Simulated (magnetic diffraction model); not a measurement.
# Magnetic neutron lines of LaCe₄Ti₂Ru₁₀Si₈ for three arrangements of the moments

Magnetic parts of calculated neutron powder patterns of LaCe₄Ti₂Ru₁₀Si₈ in the tetragonal space group I4/mmm, a = 4.228 Å and c = 49.250 Å (a hypothetical crystal), at 2.41 Å, for three assumed arrangements with the propagation vector (0, 0, ⅓) and up to 1.4 μ_B on Ce. Nuclear parts are left out, and so are lines whose whole intensity is under 0.2 % of the strongest nuclear line. A magnetic line at 0.93° (0 0 ⅓) lies below the plotted angles.

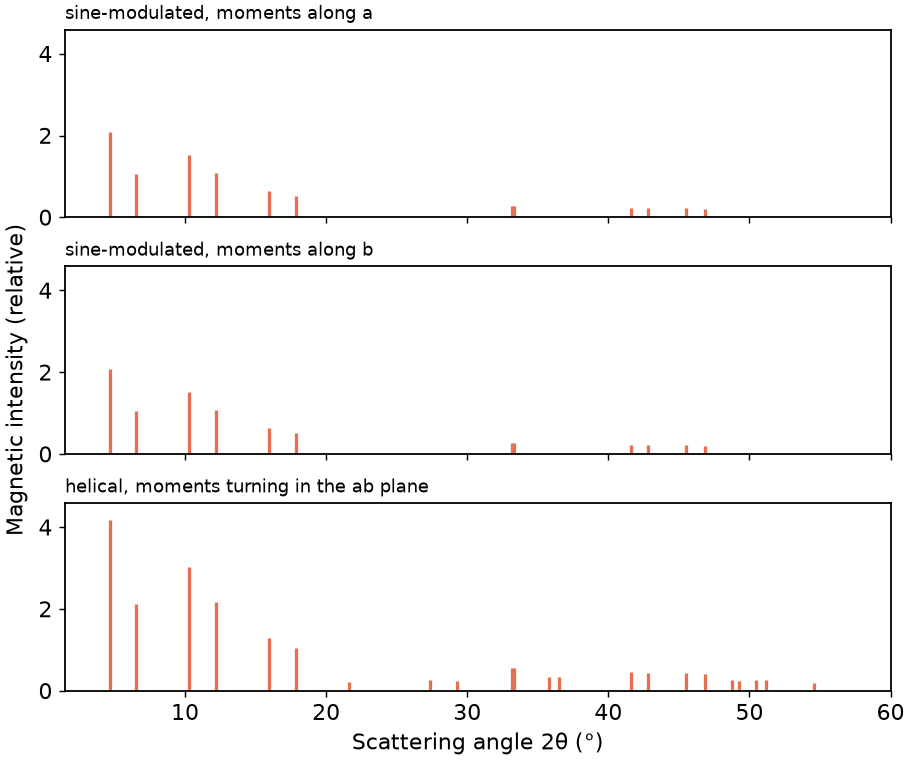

“Sine-modulated, moments along a” and “sine-modulated, moments along b” give the same powder pattern, so such a measurement can't tell them apart. “Sine-modulated, moments along a” and “helical, moments turning in the ab plane” give patterns of one shape, the second 2.0 times as strong, so only a moment known beforehand would tell them apart. Weak lines of the fainter one fall under the limit. The factor of two comes from the size of the moments: along a sine wave their mean square is half that of a helix with the same largest moment.
